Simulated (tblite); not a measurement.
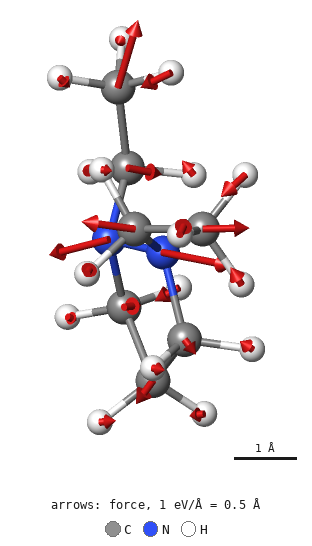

Starting geometry of C7H16N2 with the computed forces as red arrows. A ball-and-stick model, seen from a free direction.

These are results of GFN2-xTB geometry optimisation, gas phase (tblite), not measurements. 

Is this structure relaxed? If not, where do the atoms go?

Answer. It isn't relaxed: the largest force vector, on an N atom, is 3.23 eV/Å. The final displacements have little in common with the starting forces (cosine between the two patterns 0.04). The largest move after the best rigid fit is that of an H atom, 1.88 Å. By element the largest moves are H 1.88 Å, C 0.79 Å, N 0.18 Å. Some distances before and after: C–C 1.476 → 1.522 Å, C–H 1.126 → 1.086 Å, C–C 1.508 → 1.544 Å, N–N 1.385 → 1.420 Å. Among the angles between lasting bonds that change: C–N–C 103.1° → 113.9°, C–N–C 106.4° → 114.4°, C–C–H 105.3° → 113.1°. Among other motions, torsion angles change about C–N by about 65°, N–N by about 50°, C–C by about 45°. Over 203 geometry steps the energy falls by 24.6 kcal/mol.

The GFN2-xTB geometry optimisation behind this (25 atoms in its input) needed 1.7 s (wall time) on one thread of Arm Neoverse V1, with a peak memory of 0.18 GiB. The host was shared, so the time is rough.
